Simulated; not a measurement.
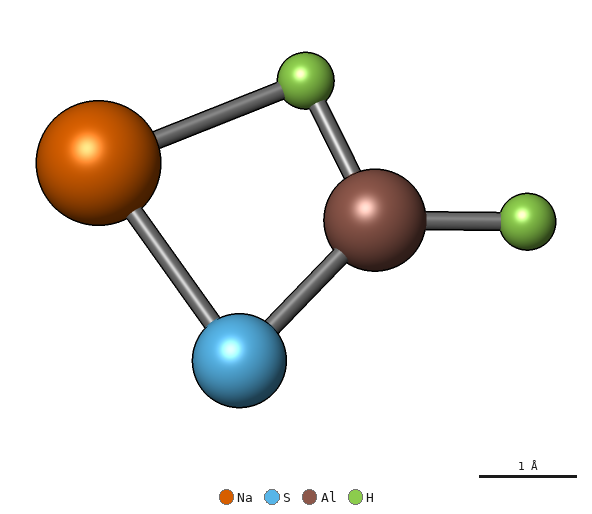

Rendered structure (ball-and-stick style). Every bond is drawn as one stick, whatever its order.

Count the atoms of each element.

Answer. AlH₂NaS, 5 atoms: 1 aluminium, 2 hydrogen, 1 sodium and 1 sulfur.

How many atoms are distinct by symmetry?

Answer. 5: 1 Na, 1 S, 1 Al, 1 H, 1 H.

How many bonds of each kind are drawn?

Answer. 2 Al–H, 1 Na–S, 1 Al–S, 1 Na–H. Sticks follow a distance rule.

The parts below concern this one geometry. Atoms keep their numbers from picture to picture. The computed structure is the end point of a PBE0-D4/def2-TZVP optimisation. No frequency run is at hand to confirm it as a minimum.

**Geometry**

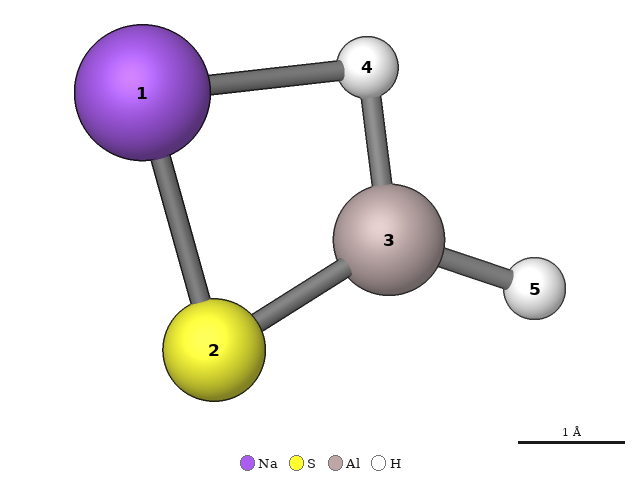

Atoms carry their numbers in the input. No frequency run is at hand to confirm it as a minimum.

Which atoms are bonded, and how long are the bonds?

| bond | length (Å) |
| --- | --- |
| Na1–S2 | 2.551 |
| Na1–H4 | 2.356 |
| S2–Al3 | 2.104 |
| Al3–H4 | 1.650 |
| Al3–H5 | 1.585 |

**Charges**

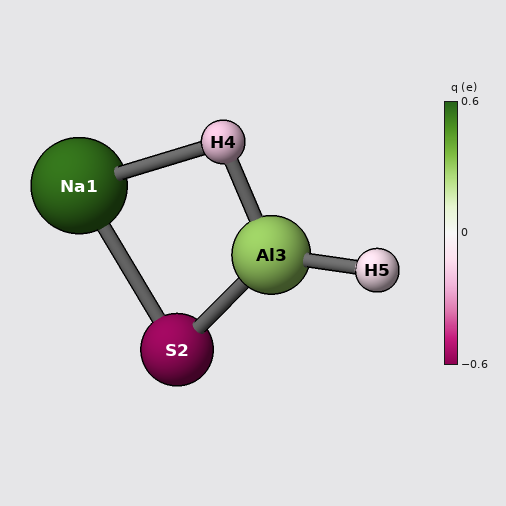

Atoms are coloured by their Mulliken charges. No frequency run is at hand to confirm it as a minimum. Level of theory: RKS PBE0-D4/def2-TZVP.

Which atom carries the highest charge (most positive or least negative)?

Answer. Na1 (0.55 e).

And the lowest?

Answer. S2 (−0.56 e).

List the Mulliken charges.

```csv
atom,value (e)
Na1,0.55
S2,−0.56
Al3,0.30
H4,−0.18
H5,−0.11
```

**Dipole moment**

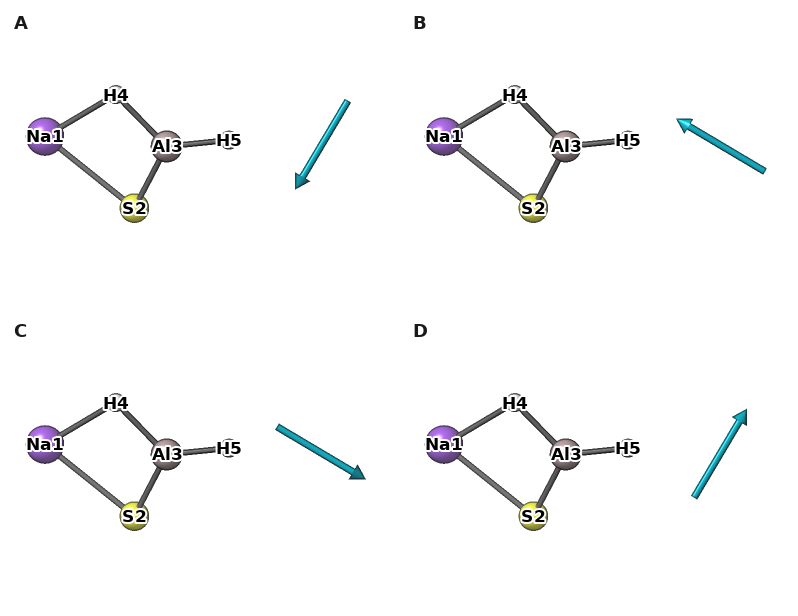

The same molecule four times, each with an arrow. No frequency run is at hand to confirm it as a minimum. Method: RKS PBE0-D4/def2-TZVP.

Which arrow points along the dipole moment, from the negative to the positive end?

Answer. B. The dipole moment is 7.42 D; it points from the side of H5 to the side of Na1 (the outermost atoms at the two ends).

**Electronic properties**

No frequency run is at hand to confirm it as a minimum. Level of theory: RKS PBE0-D4/def2-TZVPP.

What is the HOMO energy (Kohn–Sham orbital)?

Answer. −6.12 eV.

What is the HOMO–LUMO gap?

Answer. 4.65 eV.

Mulliken values depend strongly on the basis set and can even reverse the polarity of a bond.

Wall time of the runs with 5 atoms in the input: PBE0-D4/def2-TZVPP, 1.8 s; PBE0-D4/def2-TZVP relaxation, 37 s. They ran on 2 threads of Arm Neoverse V2. Launch command: `dft run in.yaml --threads 2 --pin off --events-out ev --progress --plain --max-ram 4352MiB`. Each time covers all that its run computed. The hosts were shared with other jobs. The program was a development build.
